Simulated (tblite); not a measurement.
**AlF₃: frequency calculation**

AlF₃, SMILES [F][Al]([F])[F], computed with GFN2-xTB harmonic vibrations, gas phase (tblite 0.8.0).

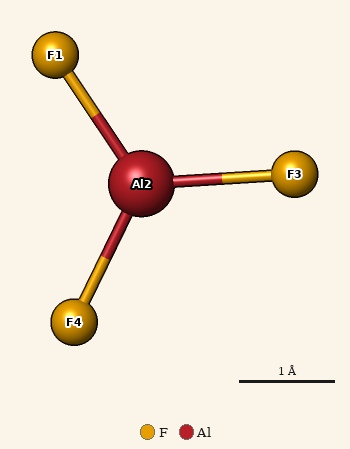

Figure 1. The structure (ball-and-stick view, seen on its broad side; atoms are numbered from 1 in the order of the input). Sticks mark near contacts. Bond lengths as drawn: Al–F 1.63 Å.

### Input file
```
{"job": {"kind": "ir", "xc": "GFN2-xTB", "basis": "xTB"}, "charge": 0, "multiplicity": 1}
F     -0.908270    -1.348863    -0.010478
Al     0.006296     0.002136    -0.011507
F      1.633885    -0.110876    -0.000625
F     -0.711444     1.467148    -0.023098
```

The first line tells a small driver script what to run in tblite; the rest is the geometry in Å.

Run on 1 CPU thread, shared host.

Launch command:
```bash
OMP_NUM_THREADS=1 python <driver script> task.json out
```

### The program's output
```
mode    cm-1     km/mol
  1     196.2     35.57
  2     196.3     35.67
  3     297.8     90.59
  4     633.5      0.00
  5     893.8    153.76
  6     894.5    153.98
ZPE 18.615  H(298)-E 33.280  G(298)-E -50.681 kJ/mol  S 281.61 J/(mol K)
```

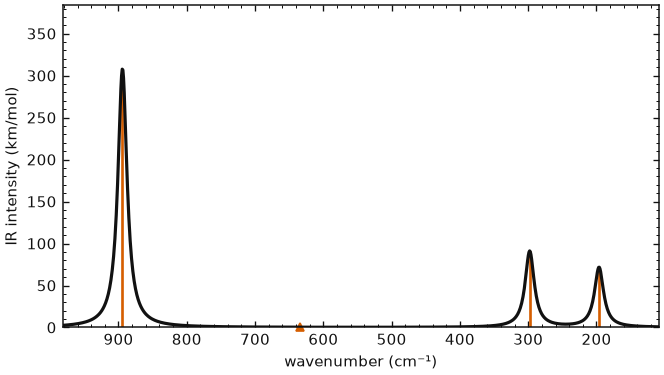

Figure 2. Harmonic infrared spectrum, unscaled: sticks (degenerate modes added up, dark ones marked on the axis) with a Lorentzian envelope of 16 cm⁻¹ full width, scaled to the tallest stick. 6 modes from 196 to 894 cm⁻¹, none imaginary. The strongest line is at 894 cm⁻¹ (308 km/mol). All modes, in cm⁻¹ (km/mol): 196 (36), 196 (36), 298 (91), 634 (0.0), 894 (154), 894 (154).

### Summary

```json
{"quantity": "outcome", "value": "converged"}
{"quantity": "total energy", "value": "−421.8331 eV"}
{"quantity": "zero-point energy", "value": "4.4490 kcal/mol"}
{"quantity": "peak memory", "value": "0.19 GiB"}
```

Cost: the GFN2-xTB harmonic vibrations run behind this (4 atoms in its input) took 0.06 s (wall time) on one thread of Arm Neoverse V2. The machine was shared with other jobs, which can slow a run.
